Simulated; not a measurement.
# Band structures of SnS₂ and SnSe₂

SnS₂ and SnSe₂ in single layers of one structure, both computed with LDA. They differ in one element alone, S and Se, which stand in one column of the periodic table. Each panel has its zero at its own valence-band top.

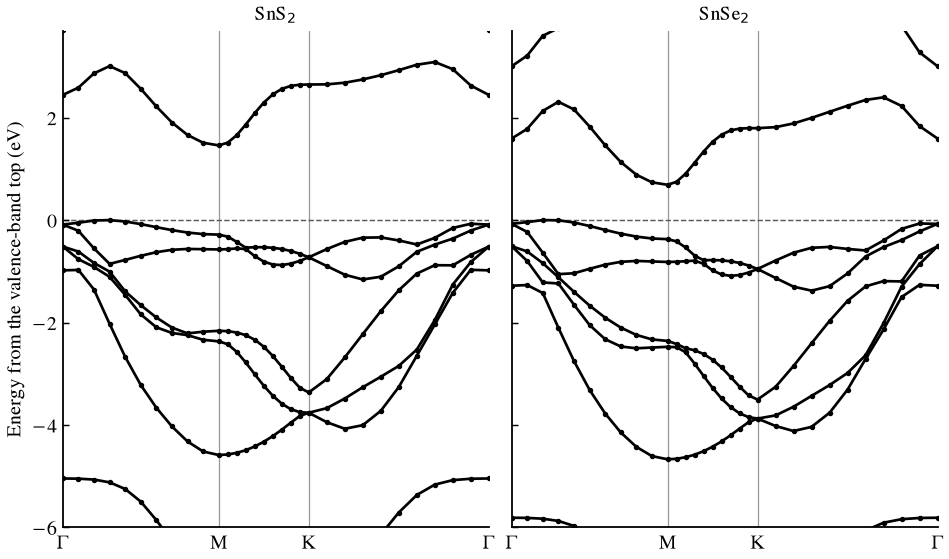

| compound | a (Å) | gap on the path (eV) | kind | valence top | conduction bottom |
| --- | --- | --- | --- | --- | --- |
| SnS₂ | 3.62 | 1.46 | indirect | between Γ and M (about 30 % of the way from Γ) | M |
| SnSe₂ | 3.77 | 0.69 | indirect | between Γ and M (about 20 % of the way from Γ) | M |

From SnS₂ to SnSe₂ the gap falls, from 1.46 to 0.69 eV. Both gaps are indirect on this path. Spin–orbit coupling is left out, which matters most for the heaviest of them.

Run times and hardware (SCF and bands, LDA, 3 atoms, k-mesh 6×6×1, cutoff 420 eV), on shared hosts:

| formula | hardware | wall time |
| --- | --- | --- |
| SnS2 | 4 threads of Arm Neoverse V2 | 1.9 s |
| SnSe2 | 8 threads of Arm Neoverse V2 | 1.5 s |
